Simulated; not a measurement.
PtPb$_{3}$S$_{4}$

```
Pt Pb S
1.0
     8.25259    0.00000    0.00000
     0.00000   11.28176    0.00000
     0.00000    0.00000    3.87931
Pt Pb S
2 6 8
Direct
  0.00000 0.50000 0.00000
  0.50000 0.00000 0.00000
  0.25000 0.25000 0.50000
  0.75000 0.75000 0.50000
  0.25000 0.75000 0.50000
  0.75000 0.25000 0.50000
  0.00000 0.00000 0.00000
  0.50000 0.50000 0.00000
  0.00000 0.72269 0.00000
  0.50000 0.22269 0.00000
  0.19361 0.50000 0.50000
  0.69361 0.00000 0.50000
  0.30639 0.00000 0.50000
  0.80639 0.50000 0.50000
  0.00000 0.27731 0.00000
  0.50000 0.77731 0.00000
```

Space group Cmmm; a cell that goes back to a database of computed crystals (as listed there, or changed since), not necessarily the ambient phase; started from the CaCd3O4-65 prototype, which need not be the ambient phase.

Theory: DFT, PBEsol, plane waves, PAW.

Question: What will maps of the valence pseudo-density and electron localisation function show?

Answer: Pt–S (2.51 Å): ρ is about 0.51 e/Å³ halfway; the ELF peaks at about 0.85 in the valence shell of S, 0.8 Å from its nucleus, and is about 0.35 at the midpoint.
Pb–S (3.19 Å): ρ is about 0.15 e/Å³ halfway; the ELF is about 0.20 at the midpoint: no localised pair shows between them.

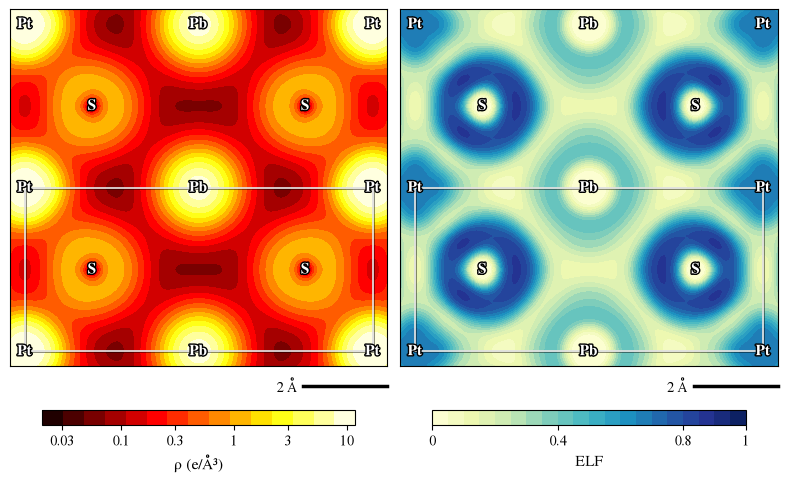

Computed valence pseudo-density and electron localisation function on the (010) plane of the conventional cell, in this order. 

In a PAW calculation such maps are meaningful between the atoms, not at the nuclei.

Timing: the PBEsol relaxation behind this (8 atoms in its input) took 29 s on 4 threads of Intel Xeon Platinum 8488C (Sapphire Rapids), with a peak memory of 0.86 GiB. Command: `dft run input.yaml --threads 4 --pin off --max-ram 4608MiB --backend cpu --events-out ev --progress --plain --runs-dir out`. The host was shared, so the time is rough. The program was a development build.
